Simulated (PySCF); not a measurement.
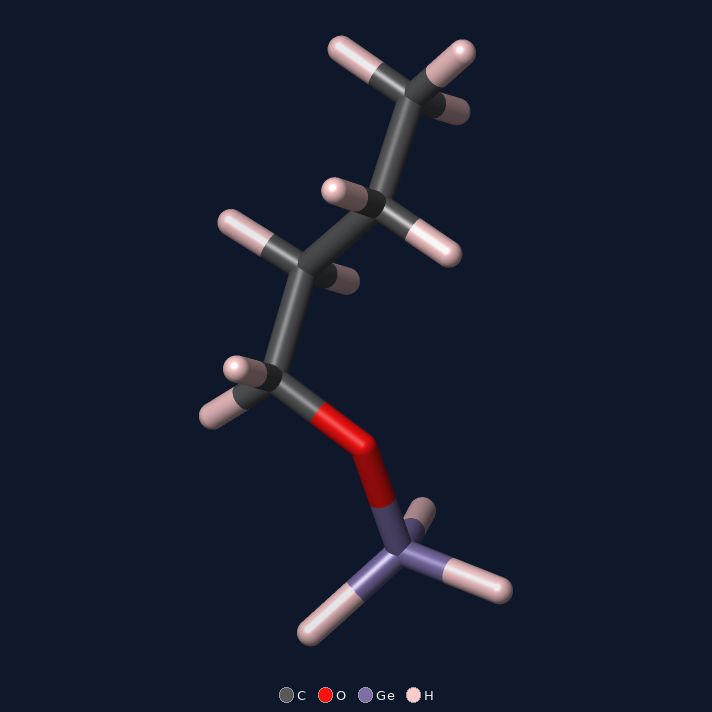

Geometry: an image of a reaction path computed with GFN2-xTB, not a minimum. Properties computed with PBE0/pcSseg-1, gas phase (PySCF 2.14.0).

Question: Estimate the HOMO–LUMO gap.

Answer: 8.13 eV.

Question: Estimate the HOMO energy (Kohn–Sham orbital).

Answer: −7.60 eV.

Question: What is the dipole moment?

Answer: 1.04 D.

Timing: the PBE0/pcSseg-1 NMR shielding run behind this (18 atoms in its input) took 25 s of wall time on one thread of Arm Neoverse V1, with a peak memory of 0.92 GiB. The host was shared, so the time is rough.
